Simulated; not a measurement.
Nudged elastic band of CH4BClFN

CH4BClFN, set up with RKS PBE0-D4/def2-SVP.

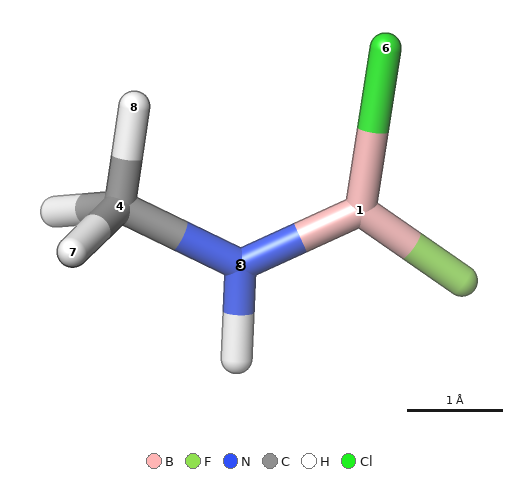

Figure 1. The input geometry (stick view, seen at a tilt; atoms are numbered from 1 in the order of the input). Bond lengths as drawn: B–Cl 1.77 Å, B–F 1.33 Å, B–N 1.39 Å, C–H 1.09 Å, C–N 1.44 Å and H–N 1.01 Å.

**Input file**
```yaml
crystal:
  periodic: [false, false, false]
  atoms:
    - {symbol: B, position_ang: [-0.801814, 0.585311, -0.961653]}
    - {symbol: F, position_ang: [-0.952846, 0.718583, -2.278303]}
    - {symbol: N, position_ang: [0.250465, -0.167365, -0.462916]}
    - {symbol: C, position_ang: [0.590847, -0.435287, 0.913646]}
    - {symbol: H, position_ang: [0.863128, -0.587135, -1.145045]}
    - {symbol: Cl, position_ang: [-1.975489, 1.392438, 0.083766]}
    - {symbol: H, position_ang: [1.589329, -0.060997, 1.156235]}
    - {symbol: H, position_ang: [-0.126026, 0.061455, 1.565249]}
    - {symbol: H, position_ang: [0.562305, -1.507104, 1.128919]}
basis:
  gaussian: {orbitals: def2-SVP}
hamiltonian: {xc: pbe0, dispersion: d4}
neb:
  images: 5
  climbing: true
  max_iterations: 30
  initial_path: idpp
  final_atoms:
    - {symbol: B, position_ang: [-1.306439, 0.942735, -0.059482]}
    - {symbol: F, position_ang: [0.521525, -0.357850, -2.318490]}
    - {symbol: N, position_ang: [-0.339094, 0.242252, 0.279161]}
    - {symbol: C, position_ang: [0.680594, -0.498875, 0.914933]}
    - {symbol: H, position_ang: [0.161852, -0.101806, -1.491035]}
    - {symbol: Cl, position_ang: [-2.602672, 1.881953, -0.590258]}
    - {symbol: H, position_ang: [1.666381, -0.096655, 0.666946]}
    - {symbol: H, position_ang: [0.560162, -0.467192, 2.000692]}
```

Hardware: 4 threads of Arm Neoverse V1, 23 GiB of memory available, shared host.

Command:
```bash
dft run in.yaml --threads 4 --pin off --events-out ev --progress --plain --max-ram 9574MiB
```

**What the program printed**
```
Error: invalid value for `neb.final_atoms`: lists 8 atoms but crystal.atoms has 9 — the final endpoint must contain the same atoms in the same order
```

**What the run reported**

| quantity | value |
| --- | --- |
| outcome | refused by the program |

This input holds a deliberate fault: end lacks an atom. The program refused the input: “invalid value for `neb.final_atoms`: lists 8 atoms but crystal.atoms has 9 — the final endpoint must contain the same atoms in the same order”

The run behind this (9 atoms in its input) lasted 0.05 s of wall time on 4 threads of Arm Neoverse V1. The machine was shared, so the time is rough. The program was a development build.
